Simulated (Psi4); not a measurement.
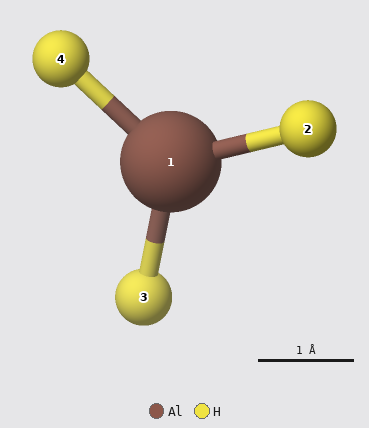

Figure 1. The structure (ball-and-stick view, seen at an oblique angle; atoms are numbered from 1 in the order of the input). Sticks mark near contacts. Bond lengths as drawn: Al–H 1.59 Å.

**Property calculation, with input and output: AlH3**

System: AlH3.
Method: B3LYP/cc-pCVDZ, RKS (Psi4 1.11).

The geometry comes from this level: PBE0-D4/def2-TZVP.

## Output
```
Psi4 1.11 release

   => Loading Basis Set <=

    Name: CC-PCVDZ
    Role: ORBITAL
    Keyword: BASIS

         ---------------------------------------------------------
                                   SCF
                              RKS Reference
                        1 Threads,   1525 MiB Core
         ---------------------------------------------------------

  ==> Geometry <==

    Molecular point group: c1
    Full point group: C1

    Geometry (in Bohr), charge = 0, multiplicity = 1:

       Center              X                  Y                   Z               Mass
    ------------   -----------------  -----------------  -----------------  -----------------
         AL          -0.000044430940     0.000063472963    -0.000006346893    26.981538530000
         H            1.170640899060     1.295848682963     2.435283703107     1.007825032230
         H           -2.559678470940    -1.544220717037     0.208241473107     1.007825032230
         H            1.390227079060     0.246672732963    -2.643355256893     1.007825032230

  Running in c1 symmetry.

  Rotational constants: A =      4.43438  B =      4.43420  C =      2.21715 [cm^-1]
  Rotational constants: A = 132939.30178  B = 132934.09042  C =  66468.35582 [MHz]
  Nuclear repulsion =   13.592190812029287

  Charge       = 0
  Multiplicity = 1
  Electrons    = 16
  Nalpha       = 8
  Nbeta        = 8

  ==> Algorithm <==

  SCF Algorithm Type is PK.
  DIIS enabled.
  MOM disabled.
  Fractional occupation disabled.
  Guess Type is SAD.
  Energy threshold   = 1.00e-06
  Density threshold  = 1.00e-06
  Integral threshold = 1.00e-12

  ==> Primary Basis <==

  Basis Set: CC-PCVDZ
    Blend: CC-PCVDZ
    Number of shells: 20
    Number of basis functions: 42
    Number of Cartesian functions: 44
    Spherical Harmonics?: true
    Max angular momentum: 2

  ==> DFT Potential <==

   => LibXC <=

    Version 7.1.2

   => Composite Functional: B3LYP <=

    B3LYP Hyb-GGA Exchange-Correlation Functional

    Deriv               =              1
    GGA                 =           TRUE
    Meta                =          FALSE

    Exchange Hybrid     =           TRUE
    MP2 Hybrid          =          FALSE

   => Exchange Functionals <=

    0.0800   Slater exchange
    0.7200         Becke 88

   => Exact (HF) Exchange <=

    0.2000               HF

   => Correlation Functionals <=

    0.1900   Vosko, Wilk & Nusair (VWN5_RPA)
    0.8100   Lee, Yang & Parr

   => LibXC Density Thresholds  <==

    XC_HYB_GGA_XC_B3LYP:  1.00E-15

   => Molecular Quadrature <=

    Radial Scheme          =       TREUTLER
    Pruning Scheme         =           NONE
    Nuclear Scheme         =       TREUTLER

    Blocking Scheme        =         OCTREE
    BS radius alpha        =              1
    Pruning alpha          =              1
    Radial Points          =             99
    Spherical Points       =            590
    Total Points           =         224406
    Total Blocks           =           1659
    Max Points             =            256
    Max Functions          =             42
    Weights Tolerance      =       1.00E-15

  ==> Integral Setup <==

  Using in-core PK algorithm.
   Calculation information:
      Number of atoms:                   4
      Number of AO shells:              20
      Number of primitives:             68
      Number of atomic orbitals:        44
      Number of basis functions:        42

      Integral cutoff                 1.00e-12
      Number of threads:                 1

  Performing in-core PK
  Using 816312 doubles for integral storage.
  We computed 22155 shell quartets total.
  Whereas there are 22155 unique shell quartets.

  ==> DiskJK: Disk-Based J/K Matrices <==

    J tasked:                  Yes
    K tasked:                  Yes
    wK tasked:                  No
    Memory [MiB]:              898
    Schwarz Cutoff:          1E-12

  Cached 100.0% of DFT collocation blocks in 0.240 [GiB].

  Minimum eigenvalue in the overlap matrix is 3.0139779612E-02.
  Reciprocal condition number of the overlap matrix is 8.6866366278E-03.
    Using symmetric orthogonalization.

  ==> Pre-Iterations <==

  SCF Guess: Superposition of Atomic Densities via on-the-fly atomic UHF (no occupation information).

   -------------------------
    Irrep   Nso     Nmo
   -------------------------
     A         42      42
   -------------------------
    Total      42      42
   -------------------------

  ==> Iterations <==

                        Total Energy        Delta E     RMS |[F,P]|

   @RKS iter SAD:  -243.77735675760471   -2.43777e+02   0.00000e+00
   @RKS iter   1:  -244.19352389969865   -4.16167e-01   5.44229e-03 DIIS/ADIIS
   @RKS iter   2:  -244.21750688256526   -2.39830e-02   2.43888e-03 DIIS/ADIIS
   @RKS iter   3:  -244.22006721619709   -2.56033e-03   2.34720e-04 DIIS/ADIIS
   @RKS iter   4:  -244.22009789732044   -3.06811e-05   9.41226e-06 DIIS
   @RKS iter   5:  -244.22009800301046   -1.05690e-07   1.51987e-06 DIIS
   @RKS iter   6:  -244.22009800703893   -4.02846e-09   2.47920e-07 DIIS
  Energy and wave function converged.

  ==> Post-Iterations <==

   Electrons on quadrature grid:
      Ntotal   =   15.9999999985 ; deviation = -1.516e-09

    Orbital Energies [Eh]
    ---------------------

    Doubly Occupied:

       1A    -56.028800     2A     -4.132871     3A     -2.690094
       4A     -2.681774     5A     -2.681774     6A     -0.423764
       7A     -0.306573     8A     -0.306562

    Virtual:

       9A     -0.072423    10A      0.045348    11A      0.059301
      12A      0.059310    13A      0.151719    14A      0.209297
      15A      0.209299    16A      0.226244    17A      0.251456
      18A      0.251459    19A      0.387018    20A      0.390954
      21A      0.390960    22A      0.614232    23A      0.765899
      24A      0.765917    25A      1.247923    26A      1.362513
      27A      1.457542    28A      1.457565    29A      1.567011
      30A      1.567027    31A      1.713966    32A      1.894640
      33A      1.894648    34A      4.771663    35A      4.921908
      36A      4.921916    37A      8.199483    38A      8.241517
      39A      8.241517    40A      8.244800    41A      8.262025
      42A      8.262026

    Final Occupation by Irrep:
              A
    DOCC [     8 ]
    NA   [     8 ]
    NB   [     8 ]

  @RKS Final Energy:  -244.22009800703893

   => Energetics <=

    Nuclear Repulsion Energy =             13.5921908120292869
    One-Electron Energy =                -365.7456969598104024
    Two-Electron Energy =                 123.8683273222280263
    DFT Exchange-Correlation Energy =     -15.9349191814858457
    Empirical Dispersion Energy =           0.0000000000000000
    VV10 Nonlocal Energy =                  0.0000000000000000
    Total Energy =                       -244.2200980070389278

Computation Completed

Properties will be evaluated at   0.000000,   0.000000,   0.000000 [a0]

Properties computed using the SCF density matrix

 Multipole Moments:

 ------------------------------------------------------------------------------------
     Multipole            Electronic (a.u.)      Nuclear  (a.u.)        Total (a.u.)
 ------------------------------------------------------------------------------------

 L = 1.  Multiply by 2.5417464519 to convert [e a0] to [Debye]
 Dipole X            :         -0.0010348            0.0006119           -0.0004229
 Dipole Y            :          0.0014651           -0.0008742            0.0005910
 Dipole Z            :         -0.0001333            0.0000874           -0.0000459
 Magnitude           :                                                    0.0007281

 ------------------------------------------------------------------------------------

	total time  =          3 seconds =       0.05 minutes

Properties will be evaluated at   0.000000,   0.000000,   0.000000 [a0]
OEProp: No title given, name of density matrix used for the following properties is 'SCF density'

 Multipole Moments:

 ------------------------------------------------------------------------------------
     Multipole            Electronic (a.u.)      Nuclear  (a.u.)        Total (a.u.)
 ------------------------------------------------------------------------------------

 L = 1.  Multiply by 2.5417464519 to convert [e a0] to [Debye]
 Dipole X            :         -0.0010348            0.0006119           -0.0004229
 Dipole Y            :          0.0014651           -0.0008742            0.0005910
 Dipole Z            :         -0.0001333            0.0000874           -0.0000459
 Magnitude           :                                                    0.0007281

 L = 2.  Multiply by 1.3450342976 to convert [e a0^2] to [Debye ang]
 Quadrupole XX       :        -22.1321436            9.8550853          -12.2770583
 Quadrupole XY       :         -7.8482991            5.8126131           -2.0356860
 Quadrupole XZ       :          1.8323787           -1.3570526            0.4753261
 Quadrupole YY       :        -14.3948225            4.1246889          -10.2701336
 Quadrupole YZ       :         -2.9463313            2.1821447           -0.7641866
 Quadrupole ZZ       :        -26.3261731           12.9612982          -13.3648749
 Traceless XX        :         -1.1810972            0.8747278           -0.3063693
 Traceless YY        :          6.5562239           -4.8556686            1.7005553
 Traceless ZZ        :         -5.3751267            3.9809407           -1.3941860

 ------------------------------------------------------------------------------------
  Mulliken Charges: (a.u.)
   Center  Symbol    Alpha    Beta     Spin     Total
       1    AL     6.31596  6.31596  0.00000  0.36808
       2     H     0.56135  0.56135  0.00000 -0.12269
       3     H     0.56135  0.56135  0.00000 -0.12269
       4     H     0.56135  0.56135  0.00000 -0.12269

   Total alpha =  8.00000, Total beta =  8.00000, Total charge = -0.00000

  Lowdin Charges: (a.u.)
   Center  Symbol    Alpha    Beta     Spin     Total
       1    AL     6.34484  6.34484  0.00000  0.31032
       2     H     0.55172  0.55172  0.00000 -0.10344
       3     H     0.55172  0.55172  0.00000 -0.10344
       4     H     0.55172  0.55172  0.00000 -0.10344

  Total alpha =  8.00000, Total beta =  8.00000, Total charge = -0.00000

    Psi4 run time: 0:00:02.72
```

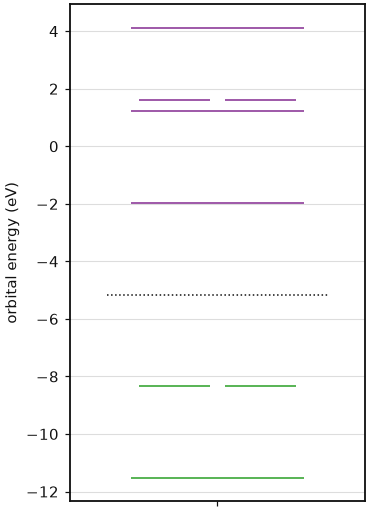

Figure 2. Orbital energies near the frontier; the dotted line parts filled from empty levels, and levels within 0.02 eV of each other stand side by side. Highest filled −8.34 eV, lowest empty −1.97 eV, 6.37 eV apart.

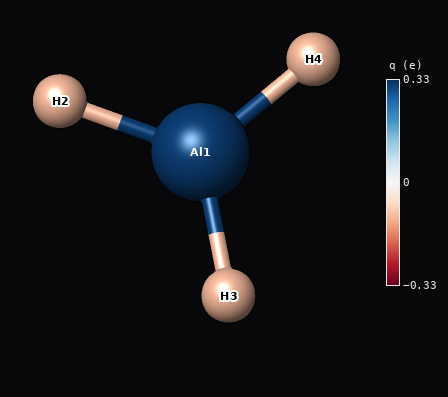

Figure 3. Löwdin charges, as the colour of each atom (ball-and-stick view, seen at a tilt; atoms are numbered from 1 in the order of the input). By element: Al +0.31 and H −0.10 e.

This output came from the following input.

## Input file (alh3.inp)
```
memory 1.6 GB

molecule {
  0 1
  Al     0.02588925    -0.02796795    -0.00963760
  H      1.19657458     1.26781726     2.42565245
  H     -2.53374479    -1.57225214     0.19861022
  H      1.41616076     0.21864131    -2.65298651
  units bohr
  symmetry c1
}

set {
  puream true
  scf_type pk
  dft_radial_points 99
  dft_spherical_points 590
  num_frozen_docc 1
}

result, w = energy("b3lyp/cc-pCVDZ", return_wfn=True)
oeprop(w, "DIPOLE", "QUADRUPOLE", "MULLIKEN_CHARGES", "LOWDIN_CHARGES")
```

Launched with:
```bash
psi4 -n 1 alh3.inp alh3.out
```

## Key numbers

| quantity | value |
| --- | --- |
| outcome | converged |
| total energy | −244.220098 hartree |
| basis functions | 42 |
| HOMO | −8.34 eV |
| LUMO | −1.97 eV |
| dipole moment | 0.00 D |
| hardware | 1 thread of Intel Xeon (Sapphire Rapids), 16 GiB of memory available, shared host |
| wall time | 3.9 s |
| peak memory | 0.55 GiB |
